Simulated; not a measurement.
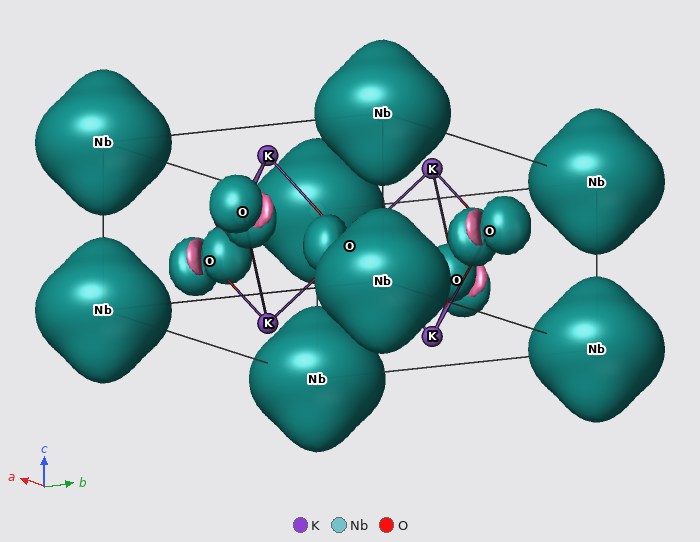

Figure 1: K2NbO3. Isosurfaces of the spin density (up minus down) at +0.08 (teal) and −0.08 e/Å³ (pink), seen at an oblique angle. Sticks mark near contacts.

Space group P6/mmm; a structure generated by program, which may or may not match a known phase; spin-polarised.

Level of theory: DFT PBE, scalar-relativistic, plane waves, PAW.

The density is the valence pseudo-density of a PAW calculation; it isn't the true density close to the nuclei.

```yaml
crystal:
  lattice:
    - [6.01551, 0.00000, 0.00000]
    - [-3.00776, 5.20959, 0.00000]
    - [0.00000, 0.00000, 3.68360]
  atoms:
    - { symbol: K, position: [0.66667, 0.33333, 0.00000] }
    - { symbol: K, position: [0.33333, 0.66667, 0.00000] }
    - { symbol: Nb, position: [0.00000, 0.00000, 0.00000] }
    - { symbol: O, position: [0.50000, 0.50000, 0.50000] }
    - { symbol: O, position: [0.50000, 0.00000, 0.50000] }
    - { symbol: O, position: [0.00000, 0.50000, 0.50000] }
```

**Where is the spin, and how is it ordered?**

The largest spin moments sit on Nb: +2.8 μB in one cell of 6 atoms, with smaller moments on other sites: O (up to +0.44 μB): parallel main moments (a ferromagnetic arrangement) in this solution. The cell of the calculation (6 atoms) carries 4.8 μB of net spin moment.

The PBE cell relaxation behind this (6 atoms in its input) needed 5.9 min of wall time on one thread of AMD EPYC (Zen 3), with a peak memory of 0.6 GiB. Command: `dft run input.yaml --threads 1 --pin off --max-ram 2560MiB --backend cpu --events-out ev --progress --plain --runs-dir out`. The host was shared, so the time is rough. The program was a development build.
